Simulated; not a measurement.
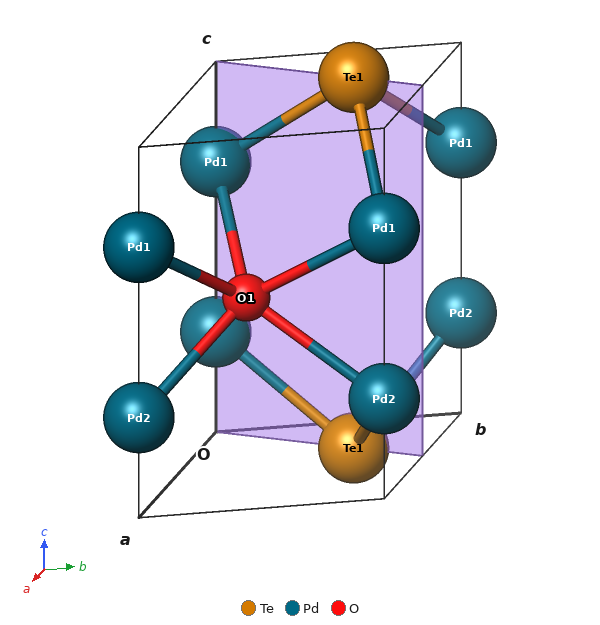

Crystal: TePd2O, coordinates from a relaxation with DFT PBE, scalar-relativistic, plane waves, PAW; the starting structure was generated, so it need not be a known form of this composition. The shaded plane is a symmetry element of the crystal. All values are computed from the atomic coordinates in the standard setting (tolerance 0.002 Å).

a = 3.667 Å, b = 3.667 Å, c = 5.803 Å, α = 90.00°, β = 90.00°, γ = 120.00°.

```csv
atom,x,y,z
Te1,0.3333,0.6667,0.0000
Pd1,0.0000,0.0000,0.7297
Pd2,0.0000,0.0000,0.2703
O1,0.6667,0.3333,0.5000
```

**Is it a mirror or a glide plane, and what is the operation?**

It is a mirror plane, parallel to (2 −1 0), through (0.300, 0.600, 1/2): x, y, z → −x+y, y, z.

**Onto which atom does it carry each atom (up to whole multiples of a, b and c)?**

Te1 → Te1, Pd1 → Pd1, Pd2 → Pd2, O1 → O1.

**What is the crystal's space group?**

P-6m2, No. 187.

Timing: the PBE cell relaxation behind this (4 atoms in its input) took 50 s (wall time) on one thread (processor not recorded). The program was a development build.
